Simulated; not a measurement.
# A defect in a wire: GaP wire along [110], 2 atoms a period, H-terminated, vacancy of one edge or surface Ga, part 2 of 4

What does the defect do to the conductance?

DFT PBE, plane waves, PAW; relaxation of a wire's period (the session's first sound run).

So far. Step 2 (Relaxation of atoms and period): The cell's length comes to 3.966 Å with spin left out.

## (3) The wire at its relaxed period

This step: DFT PBE, plane waves, PAW; channels and complex bands of a perfect wire.

At the relaxed period the Bloch states of the perfect wire are found at each energy: those that move forward count the open channels, and those that decay describe how a disturbance dies away inside the wire itself. An energy step of 0.035 eV is under the 0.039 eV that the program asks for its thermal average at 300 K.

input.yaml reads:

```yaml
crystal:
  lattice:
    - [9.915, 0.0, 0.0]
    - [0.0, 9.38, 0.0]
    - [0.0, 0.0, 3.9661700901]
  atoms:
    - { symbol: H, position: [0.352263935, 0.353035414, 0.0] }
    - { symbol: Ga, position: [0.425829113, 0.5, 0.0] }
    - { symbol: P, position: [0.564082276, 0.5, 0.5] }
    - { symbol: H, position: [0.657196683, 0.38514688, 0.5] }
    - { symbol: H, position: [0.657196683, 0.61485312, 0.5] }
    - { symbol: H, position: [0.352263935, 0.646964586, 0.0] }
kpoints:
  mp_grid: { grid: [1, 1, 21] }
scf:
  occupations: { method: fermi_dirac, width: 0.05 }
hamiltonian:
  xc: pbe
output:
  transmission:
    e_range: [-1.26, 1.26]
    de: 0.035
    kmesh: [1, 1]
    reduced_basis: true
    leads: [[0, 0]]
basis:
  ecutwfc: "350 eV"
```

Started as:

```bash
> dft run input.yaml --threads 4 --pin off --max-ram 16384MiB --backend cpu --events-out ev --progress --plain --runs-dir out
```

Numbers of over 12 decimals in the logs are rounded to 6 here.

Log:

```text
Warning: basis.ecutwfc = 350 eV is below the records' recommended 420 eV, and the density's cutoff is lower with it unless basis.ecutrho_ratio is high enough to keep the records' density cutoff: compare with a run at a higher cutoff
[...]
Crystal: 6 atoms, lattice volume = 368.865 Å³
Basis set: ecut = 350 eV, 5467 PW (Γ)
Bands: 17, of which v1, the nominal top of the filled ones, is band 11 counted from 1 (10 counted from 0)
Symmetry: 4 space group operations
[...]
k-points: 11 of 21
[...]
SCF iter   1: F=—  HF=-4602.122504 eV  |F-HF|=—  |Δ(HF+E_count)|=         —  Δρ=1.87e-3  dr2=3.92e-2  ethr=1.77e-3  ⟨swp⟩=7.2  Hψ=1287  notcnv=0
[...]
SCF iter   7: F=-4602.119298 eV  HF=-4602.119298 eV  |F-HF|=2.50e-8  |Δ(HF+E_count)|=   4.07e-7  Δρ=1.76e-6  dr2=7.76e-9  ethr=4.55e-10  ⟨swp⟩=10.9  Hψ=844  notcnv=0
SCF 1 converged in 7 iterations: F = -4602.119298 eV  dr2 = 7.76e-9
[...]
transmission: 5 of 30 steps passed
transmission: 10 of 30 steps passed
[...]
transmission: 30 of 30 steps passed
Second SCF, for the conductance: iteration 1, dr2 1.054e-8 eV
Second SCF, for the conductance: iteration 2, dr2 1.067e-8 eV
Second SCF, for the conductance: iteration 3, dr2 1.925e-9 eV
transmission: 5 of 30 steps passed
transmission: 10 of 30 steps passed
[...]
transmission: 30 of 30 steps passed
SCF converged after 7 iterations
Free energy (F): -4602.119298 eV
[...]
Internal energy: -4602.119298 eV  (E = F + TS)
E sigma→0 (E₀):  -4602.119298 eV
Fermi energy:    -2.670140 eV
[...]
--- Band table (eV; the first three rows and the last of 11) ---
  k-point 0: bands = [... 7 lower, -8.8723, -5.7868, -5.7614, -4.6810, -0.6727, 0.2919, 0.6403, 0.9900, ... 2 higher]
  k-point 1: bands = [... 7 lower, -8.8670, -5.8157, -5.7576, -4.7548, -0.5340, 0.2975, 0.6461, 0.9986, ... 2 higher]
  k-point 2: bands = [... 7 lower, -8.8514, -5.9128, -5.7467, -4.9288, -0.1590, 0.3096, 0.6617, 1.0234, ... 2 higher]
  k-point 10: bands = [... 7 lower, -8.6173, -7.5068, -5.5995, -5.5941, 0.4751, 0.6002, 0.9347, 1.8760, ... 2 higher]
--- Transmission ---
  basis      : 683 plane waves across, 5 finite elements along
  points     : 1, standing for a mesh of 1 x 1
  filling    : by a second SCF (3 iterations) under fermi_dirac of width 0.025852 eV on a mesh of 1 x 1 x 43, whose Fermi level is -2.672854 eV
  energies   : 73 from -1.260000 to 1.260000 eV about the Fermi level, 0.035000 eV apart; the leads are filled to 0.000000 eV, and channels, transmission and decay are at 0.000000 eV
  crystal 0  : H4Ga1P1, at the sites [0, 0], period 3.9662 Å: whole cells are its period
    offset         : up to 0.0000 Å between an atom of the period and one for which it stands
    channels       : 0.000000e0 a spin
    conductance    : none, crystal 0 has no channel at the energies, or these end too early or step too widely for 300 K: set another output.transmission.e_range or a lower de, or, where they end at an eighth of basis.ecutwfc, a higher one
    slowest decay  : 0.2148 /Å at (0.0000, 0.0000)
```

Elapsed: 76 s, on 4 threads of Arm Neoverse V1, shared host; peak memory 0.75 GiB; 4.1 min of CPU time.

This step gave:

* channels at the energy nearest the Fermi level, one spin: 0
* slowest decay in the lead at the energy nearest the Fermi level: 0.2148 Å⁻¹
* band gap: 4.008 eV

The open channels of the lead, one spin stays at 0 for energy from -1.26 to 1.26 eV.

The slowest values at each energy, most degenerate partners merged, listed up to 1.5 1/Å. Im kz of the slowest decaying states against energy, zero at the Fermi level:

```
energy (eV)  decay 1 (Å⁻¹)  decay 2 (Å⁻¹)  decay 3 (Å⁻¹)  decay 4 (Å⁻¹)
     -1.015          0.199          0.598          0.740           1.08
     -0.490          0.215          0.587          0.735           1.01
      0.000          0.215          0.566          0.722          0.943
      0.490          0.203          0.536          0.701          0.869
      1.015          0.177          0.494          0.671          0.782
```

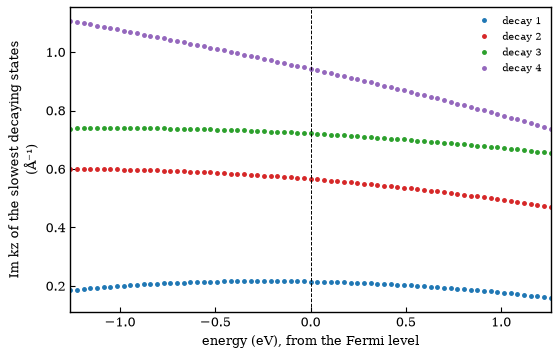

Im kz of the slowest decaying states against energy.

By hand: a barrier of this wire, of length L, would pass T ∝ exp(−2κL) at this energy; with κ = 0.215 Å⁻¹ one decade takes ln 10 / (2κ) = 5.36 Å.

At the computed energy nearest the Fermi level there are 0 channels a spin; the gap is 4.01 eV.

(Part 2 of 4 ends here.)

[Logs are printed without paths, hosts, clocks, repeated set-up lines and the standing remarks that a program may print on its own settings, such as how far it seeks lower states.]

[Hosts, paths, dates, database ids (printed as entryN), source tags and the programs' standing remarks are cut or masked in the printed files.]
